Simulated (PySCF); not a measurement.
System: C₄H₁₂O₂Si₃.

```csv
atom,x (Å),y (Å),z (Å)
C,5.1744,1.1263,0.2666
C,4.3400,0.2639,0.3478
Si,3.0111,-1.0225,0.4581
Si,0.9545,0.0131,0.7276
Si,-0.4198,0.0123,-1.1100
O,-0.0878,-1.3932,-1.8548
O,-1.9972,-0.1022,-0.7178
C,-2.7225,0.7518,0.1132
C,-3.7840,-0.0343,0.8682
H,5.9115,1.8749,0.1993
H,3.4195,-1.8869,1.5787
H,3.1369,-1.8203,-0.7703
H,0.2740,-0.5922,1.8960
H,1.1543,1.4016,1.1964
H,-0.2847,1.1179,-2.0739
H,-0.7265,-1.7826,-2.4465
H,-2.0474,1.2463,0.8236
H,-3.1919,1.5286,-0.5037
H,-3.3110,-0.7983,1.4797
H,-4.4579,-0.5195,0.1668
H,-4.3542,0.6321,1.5092
```

Geometry: GFN2-xTB.

The calculation used PBE0/pcSseg-1, SCF density, gas phase, non-relativistic (PySCF).

> What can the converged electron density and electron localisation function tell about the bonding?

C–C (1.20 Å): ρ at the midpoint is about 2.8 e/Å³; the ELF peaks at about 0.85 between the atoms (a short, multiple covalent bond).
C–Si (1.85 Å): ρ at the midpoint is about 0.91 e/Å³; the ELF peaks at about 0.95 between the atoms: a covalent bond.
Si–Si (2.32 Å): ρ at the midpoint is about 0.65 e/Å³; the ELF peaks at about 1 between the atoms (a covalent bond).

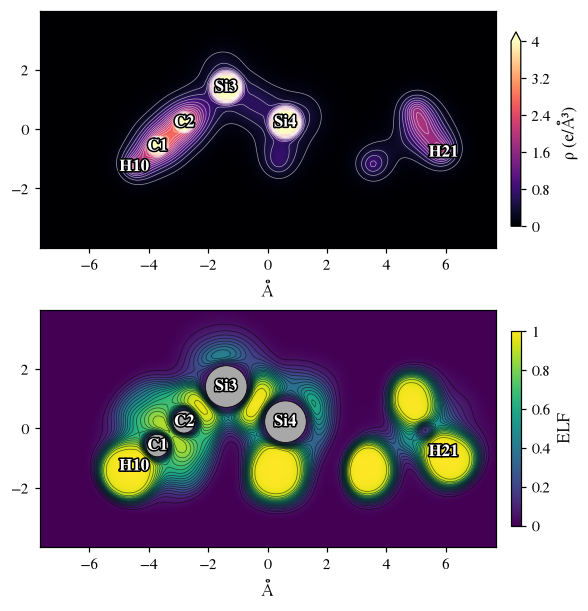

Computed electron density and electron localisation function on the plane of atoms C2, Si3 and Si4, in this order. Grey discs cover the atomic cores in the ELF map. 

The PBE0/pcSseg-1 NMR shielding run behind this (21 atoms in its input) took 1.9 min on one thread of Arm Neoverse N1, with a peak memory of 1.1 GiB. The host was shared with other jobs, which can slow a run.
